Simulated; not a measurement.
Run report: C$_{3}$H$_{9}$B, geometry relaxation (part 2 of 2)

C$_{3}$H$_{9}$B; RKS PBE0-D4/def2-TZVP.

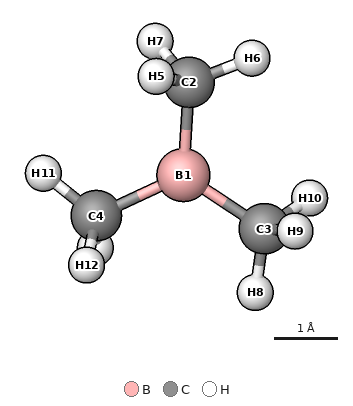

*The geometry at step 11 of the log (ball-and-stick view, seen at a tilt; atoms are numbered from 1 in the order of the input).*

Trajectory as extended XYZ, continued
```
13
Properties=species:S:1:pos:R:3:forces:R:3 step=6 energy=-3931.18886 accepted=F
B     1.2068   -0.7686   -0.8214   -0.1855   0.0627   0.0699
C     1.8562   -0.3977    0.5584    0.3223  -0.0495   0.2632
C     1.1428    0.3015   -1.9673    0.2094   0.2271  -0.2804
C     0.6994   -2.2299   -1.0819    0.0703  -0.4016  -0.1872
H     2.8355   -0.9277    0.6098   -0.4005   0.2073   0.0259
H     2.0607    0.6743    0.7041   -0.0586  -0.2900  -0.0159
H     1.2768   -0.7786    1.4206    0.1954   0.1254  -0.3158
H     0.5739   -0.0009   -2.8600    0.1374   0.1004   0.2375
H     2.1899    0.4939   -2.2952   -0.4121  -0.0287   0.1218
H     0.7698    1.2805   -1.6123    0.1237  -0.3381  -0.1042
H     0.6344   -2.8691   -0.1866   -0.0041   0.1798  -0.2684
H     1.4365   -2.7088   -1.7688   -0.3415   0.1809   0.2612
H    -0.2638   -2.2610   -1.6251    0.3438   0.0243   0.1923
13
Properties=species:S:1:pos:R:3:forces:R:3 step=7 energy=-3931.20768
B     1.1944   -0.7645   -0.8174   -0.0142   0.0046   0.0059
C     1.8563   -0.3984    0.5581    0.0016  -0.0014  -0.0011
C     1.1428    0.3022   -1.9676    0.0058  -0.0013  -0.0030
C     0.6991   -2.2300   -1.0817    0.0043  -0.0015  -0.0018
H     2.8514   -0.8668    0.5750   -0.0026  -0.0049   0.0108
H     2.0014    0.6697    0.7341    0.0053  -0.0044  -0.0056
H     1.3220   -0.8333    1.4086   -0.0005   0.0070  -0.0052
H     0.5260    0.0312   -2.8272    0.0075  -0.0039   0.0014
H     2.1706    0.4394   -2.3344   -0.0027   0.0114   0.0018
H     0.8378    1.2887   -1.6043   -0.0047  -0.0073  -0.0007
H     0.5697   -2.8450   -0.1884    0.0075   0.0027  -0.0029
H     1.4646   -2.7207   -1.7012   -0.0089  -0.0028  -0.0081
H    -0.2171   -2.2644   -1.6791    0.0018   0.0017   0.0086
13
Properties=species:S:1:pos:R:3:forces:R:3 step=8 energy=-3931.21008
B     1.2026   -0.7670   -0.8201   -0.0630   0.0205   0.0243
C     1.8585   -0.3978    0.5572    0.0912  -0.0157   0.0487
C     1.1447    0.3004   -1.9690    0.0682   0.0432  -0.0701
C     0.7016   -2.2308   -1.0815    0.0373  -0.0951  -0.0461
H     2.8333   -0.9121    0.6046   -0.0974   0.0422   0.0145
H     2.0478    0.6685    0.7114   -0.0115  -0.0606  -0.0026
H     1.2891   -0.7893    1.4095    0.0373   0.0327  -0.0758
H     0.5660    0.0075   -2.8498    0.0288   0.0217   0.0494
H     2.1796    0.4847   -2.3026   -0.0982   0.0037   0.0320
H     0.7860    1.2737   -1.6108    0.0211  -0.0824  -0.0205
H     0.6197   -2.8610   -0.1909   -0.0012   0.0368  -0.0567
H     1.4365   -2.7099   -1.7509   -0.0877   0.0417   0.0524
H    -0.2464   -2.2590   -1.6329    0.0752   0.0111   0.0504
13
Properties=species:S:1:pos:R:3:forces:R:3 step=9 energy=-3931.21250
B     1.2052   -0.7676   -0.8208    0.0022   0.0004   0.0010
C     1.8622   -0.3961    0.5551    0.0756  -0.0288   0.0655
C     1.1474    0.2972   -1.9720    0.0631   0.0664  -0.0538
C     0.7057   -2.2324   -1.0797    0.0183  -0.0860  -0.0651
H     2.8146   -0.9489    0.6280   -0.1165   0.0644   0.0106
H     2.0864    0.6658    0.6954   -0.0153  -0.0751  -0.0028
H     1.2630   -0.7523    1.4035    0.0533   0.0386  -0.0767
H     0.5993   -0.0092   -2.8680    0.0357   0.0266   0.0581
H     2.1845    0.5216   -2.2744   -0.1286  -0.0090   0.0315
H     0.7451    1.2552   -1.6160    0.0295  -0.0880  -0.0337
H     0.6595   -2.8752   -0.1952   -0.0016   0.0431  -0.0672
H     1.4113   -2.6978   -1.7898   -0.1021   0.0473   0.0797
H    -0.2653   -2.2524   -1.5917    0.0863   0.0001   0.0528
13
Properties=species:S:1:pos:R:3:forces:R:3 step=10 energy=-3931.21512
B     1.2248   -0.7732   -0.8276   -0.0921   0.0272   0.0339
C     1.8684   -0.3956    0.5529    0.0996  -0.0580   0.0613
C     1.1524    0.2940   -1.9758    0.1005   0.0759  -0.0449
C     0.7119   -2.2346   -1.0796    0.0406  -0.0812  -0.0986
H     2.7929   -0.9872    0.6673   -0.1155   0.0816   0.0120
H     2.1292    0.6597    0.6772   -0.0170  -0.0729  -0.0026
H     1.2301   -0.7079    1.3912    0.0595   0.0362  -0.0886
H     0.6380   -0.0274   -2.8861    0.0335   0.0255   0.0554
H     2.1842    0.5737   -2.2487   -0.1421  -0.0153   0.0193
H     0.6952    1.2278   -1.6190    0.0399  -0.1007  -0.0333
H     0.7037   -2.8883   -0.2023   -0.0019   0.0394  -0.0615
H     1.3736   -2.6936   -1.8346   -0.1036   0.0371   0.0951
H    -0.2854   -2.2394   -1.5405    0.0985   0.0051   0.0524
13
Properties=species:S:1:pos:R:3:forces:R:3 step=11 energy=-3931.21706
B     1.2222   -0.7722   -0.8263    0.1092  -0.0337  -0.0406
C     1.8732   -0.3966    0.5512    0.0410  -0.0388   0.0835
C     1.1570    0.2921   -1.9776    0.0379   0.0940  -0.0241
C     0.7168   -2.2357   -1.0808   -0.0213  -0.0624  -0.0738
H     2.7698   -1.0217    0.6967   -0.1142   0.0727  -0.0162
H     2.1713    0.6500    0.6601   -0.0232  -0.0547   0.0041
H     1.2082   -0.6651    1.3840    0.0573   0.0314  -0.0651
H     0.6785   -0.0434   -2.9019    0.0162   0.0256   0.0474
H     2.1823    0.6156   -2.2210   -0.1280  -0.0366   0.0338
H     0.6528    1.2052   -1.6298    0.0373  -0.0781  -0.0389
H     0.7465   -2.9006   -0.2131   -0.0131   0.0300  -0.0442
H     1.3410   -2.6840   -1.8719   -0.0802   0.0574   0.0939
H    -0.3008   -2.2356   -1.4953    0.0811  -0.0069   0.0401
13
Properties=species:S:1:pos:R:3:forces:R:3 step=12 energy=-3931.21759
B     1.2514   -0.7808   -0.8366    0.0354  -0.0058  -0.0122
C     1.8821   -0.4021    0.5432   -0.0186   0.1377   0.0818
C     1.1682    0.2862   -1.9765   -0.1192   0.0078  -0.1124
C     0.7284   -2.2332   -1.0847   -0.0806  -0.0919   0.1056
H     2.7519   -1.0370    0.7353    0.0958  -0.0838   0.0128
H     2.1912    0.6390    0.6508    0.0254   0.0267  -0.0257
H     1.1852   -0.6341    1.3545   -0.0597  -0.0429   0.0553
H     0.7028   -0.0504   -2.9047    0.0073  -0.0328  -0.0219
H     2.1690    0.6592   -2.2108    0.1230   0.0419  -0.0133
H     0.6198    1.1658   -1.6247   -0.0313   0.0754   0.0515
H     0.7669   -2.9019   -0.2230    0.0295  -0.0095   0.0271
H     1.3035   -2.6913   -1.8948    0.0704  -0.0403  -0.1011
H    -0.3015   -2.2114   -1.4535   -0.0774   0.0174  -0.0475
13
Properties=species:S:1:pos:R:3:forces:R:3 step=13 energy=-3931.22066
B     1.2537   -0.7814   -0.8373    0.0010  -0.0001  -0.0001
C     1.8840   -0.3993    0.5477   -0.0004  -0.0004   0.0011
C     1.1667    0.2889   -1.9811   -0.0002   0.0012  -0.0004
C     0.7262   -2.2382   -1.0838   -0.0016   0.0005  -0.0005
H     2.7465   -1.0488    0.7456   -0.0003  -0.0011   0.0004
H     2.2082    0.6388    0.6460    0.0013  -0.0007  -0.0011
H     1.1775   -0.6220    1.3567   -0.0008   0.0016  -0.0002
H     0.7163   -0.0557   -2.9143    0.0021  -0.0012   0.0000
H     2.1698    0.6749   -2.2027   -0.0003   0.0008   0.0006
H     0.6051    1.1628   -1.6277   -0.0018  -0.0007   0.0001
H     0.7806   -2.9096   -0.2244    0.0019   0.0000  -0.0001
H     1.2940   -2.6903   -1.9076    0.0004   0.0000  -0.0013
H    -0.3098   -2.2121   -1.4426   -0.0014   0.0001   0.0015
13
Properties=species:S:1:pos:R:3:forces:R:3 step=14 energy=-3931.22081
B     1.2585   -0.7827   -0.8390   -0.0126   0.0040   0.0048
C     1.8860   -0.3998    0.5471    0.0051  -0.0078   0.0045
C     1.1683    0.2884   -1.9819    0.0082   0.0080  -0.0001
C     0.7277   -2.2386   -1.0843    0.0004  -0.0026  -0.0090
H     2.7385   -1.0591    0.7567   -0.0073   0.0064   0.0002
H     2.2217    0.6352    0.6410   -0.0011  -0.0046   0.0012
H     1.1697   -0.6080    1.3520    0.0070   0.0041  -0.0093
H     0.7297   -0.0604   -2.9192    0.0019   0.0031   0.0038
H     2.1673    0.6904   -2.1941   -0.0106  -0.0022   0.0007
H     0.5903    1.1529   -1.6301    0.0048  -0.0117  -0.0047
H     0.7931   -2.9131   -0.2279   -0.0009   0.0015  -0.0039
H     1.2820   -2.6885   -1.9187   -0.0054   0.0020   0.0065
H    -0.3141   -2.2087   -1.4273    0.0104  -0.0002   0.0053
13
Properties=species:S:1:pos:R:3:forces:R:3 step=15 energy=-3931.22088
B     1.2612   -0.7834   -0.8398   -0.0001   0.0001   0.0001
C     1.8879   -0.4003    0.5466    0.0041  -0.0073   0.0039
C     1.1698    0.2880   -1.9824    0.0079   0.0076   0.0010
C     0.7290   -2.2389   -1.0847   -0.0001  -0.0019  -0.0082
H     2.7314   -1.0678    0.7658   -0.0088   0.0073  -0.0017
H     2.2337    0.6317    0.6369   -0.0024  -0.0040   0.0011
H     1.1639   -0.5956    1.3480    0.0061   0.0032  -0.0065
H     0.7417   -0.0640   -2.9235    0.0005   0.0029   0.0039
H     2.1647    0.7038   -2.1863   -0.0120  -0.0041   0.0019
H     0.5775    1.1439   -1.6330    0.0041  -0.0085  -0.0044
H     0.8034   -2.9163   -0.2313   -0.0018   0.0021  -0.0033
H     1.2718   -2.6867   -1.9276   -0.0056   0.0040   0.0085
H    -0.3171   -2.2064   -1.4143    0.0082  -0.0011   0.0036
13
Properties=species:S:1:pos:R:3:forces:R:3 step=16 energy=-3931.22090
B     1.2630   -0.7839   -0.8404   -0.0038   0.0012   0.0013
C     1.8888   -0.4007    0.5462    0.0028  -0.0015   0.0032
C     1.1704    0.2877   -1.9825    0.0031   0.0035  -0.0022
C     0.7294   -2.2388   -1.0849   -0.0011  -0.0028  -0.0023
H     2.7294   -1.0702    0.7689   -0.0024   0.0021  -0.0004
H     2.2370    0.6304    0.6358   -0.0005  -0.0014   0.0000
H     1.1623   -0.5920    1.3461    0.0019   0.0005  -0.0029
H     0.7453   -0.0650   -2.9245    0.0004   0.0007   0.0014
H     2.1634    0.7085   -2.1841   -0.0036  -0.0009   0.0004
H     0.5733    1.1402   -1.6336    0.0015  -0.0034  -0.0006
H     0.8055   -2.9167   -0.2322   -0.0002   0.0007  -0.0011
H     1.2687   -2.6867   -1.9297   -0.0013   0.0009   0.0023
H    -0.3176   -2.2050   -1.4107    0.0032   0.0003   0.0009
```

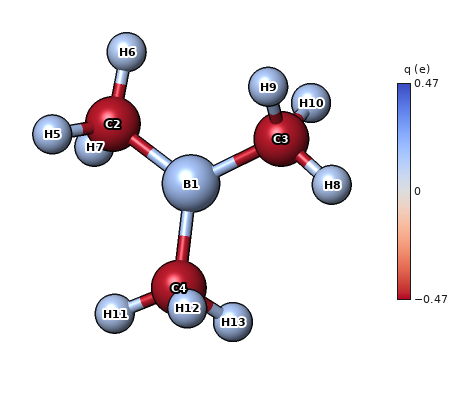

*Mulliken charges, as the colour of each atom (ball-and-stick view, seen at a tilt; atoms are numbered from 1 in the order of the input).*

By element: B +0.15, C −0.45 and H +0.12 to +0.14 e.

The run was set up as follows.

Input
```yaml
crystal:
  periodic: [false, false, false]
  atoms:
    - {symbol: B, position_ang: [1.131656, -0.745067, -0.796676]}
    - {symbol: C, position_ang: [1.843270, -0.407679, 0.564374]}
    - {symbol: C, position_ang: [1.134374, 0.316427, -1.956705]}
    - {symbol: C, position_ang: [0.685167, -2.224575, -1.088291]}
    - {symbol: H, position_ang: [2.895034, -0.711116, 0.454229]}
    - {symbol: H, position_ang: [1.858516, 0.655732, 0.816025]}
    - {symbol: H, position_ang: [1.456562, -0.973881, 1.415111]}
    - {symbol: H, position_ang: [0.411054, 0.120610, -2.751579]}
    - {symbol: H, position_ang: [2.129496, 0.271330, -2.424288]}
    - {symbol: H, position_ang: [1.017343, 1.345945, -1.609457]}
    - {symbol: H, position_ang: [0.405497, -2.792502, -0.197885]}
    - {symbol: H, position_ang: [1.559874, -2.736679, -1.516908]}
    - {symbol: H, position_ang: [-0.108965, -2.310565, -1.833566]}
basis:
  gaussian: {orbitals: def2-TZVP}
hamiltonian: {xc: pbe0, dispersion: d4}
relax: {f_tol: 0.005, max_steps: 200}
```

Command:
```bash
dft run in.yaml --threads 4 --pin off --events-out ev --progress --plain --max-ram 66560MiB --backend cuda --devices 0, --max-vram 37GiB
```

Summary

```csv
quantity,value
outcome,converged
total energy,−3931.2209 eV
mean-field energy,−3931.0528 eV
dispersion energy,−0.1682 eV
SCF solution under orbital rotations,stable
largest force (length of the vector) at the end,0.005 eV/Å
dipole moment,0.00 D
hardware,"4 CPU threads and a GPU, shared host"
wall time,39 s (CPU time 46 s)
peak memory,1.3 GiB
```

Hardware: one NVIDIA H100 GPU, with 4 threads of AMD EPYC 7R13. The machine and GPU were shared with other jobs. The program was a development build.
